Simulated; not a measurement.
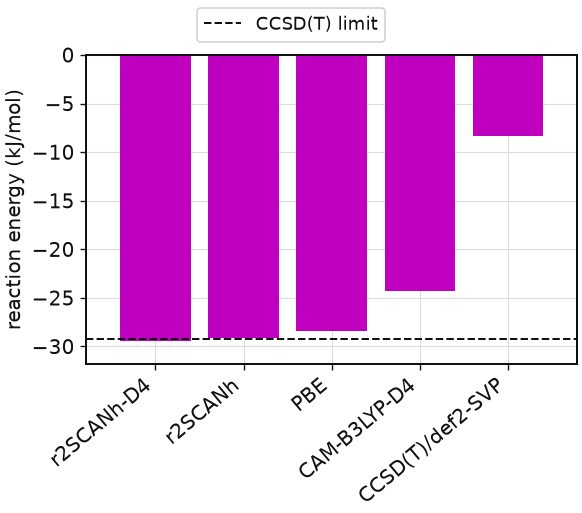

Electronic reaction energy of CH₄F₂InN (C[NH][In]([F])[F]) + SnH₄S ([SH][SnH3]) → CH₆SSn (C[S][SnH3]) + InNH₂F₂ ([NH2][In]([F])[F]) (SMILES in brackets) at several levels (functionals in def2-TZVPP unless a basis is named), isolated molecules at PBE0-D4 triple-zeta geometries, minima by their frequencies, no zero-point or thermal terms. The line is frozen-core CCSD(T) at the basis limit (MP2 extrapolated from triple and quadruple zeta, plus CCSD(T) less MP2 in a smaller set). No dispersion term is added to r2SCANh and PBE. The distance of CCSD(T)/def2-SVP to the limit includes basis error. Core potentials past Kr.

Q: What do zero-point energy and temperature add?

A: Zero-point change 3.9 kJ/mol; at 298.15 K and 1 bar the CCSD(T) limit plus thermal terms gives an enthalpy of reaction of −25.7 and a free energy of −25.4 kJ/mol (harmonic PBE0-D4 modes, ideal gas).

Q: Which level comes closest to the line (CCSD(T) limit), and which misses most?

A: Closest r2SCANh (−29.1 kJ/mol), against −29.2 kJ/mol; farthest CCSD(T)/def2-SVP (−8.3 kJ/mol).

Note: outer-core shells are correlated without core-valence functions, which makes the correlated values less sure; spin-orbit coupling is left out, and with In and Sn it can shift these values; one conformer of each flexible molecule.
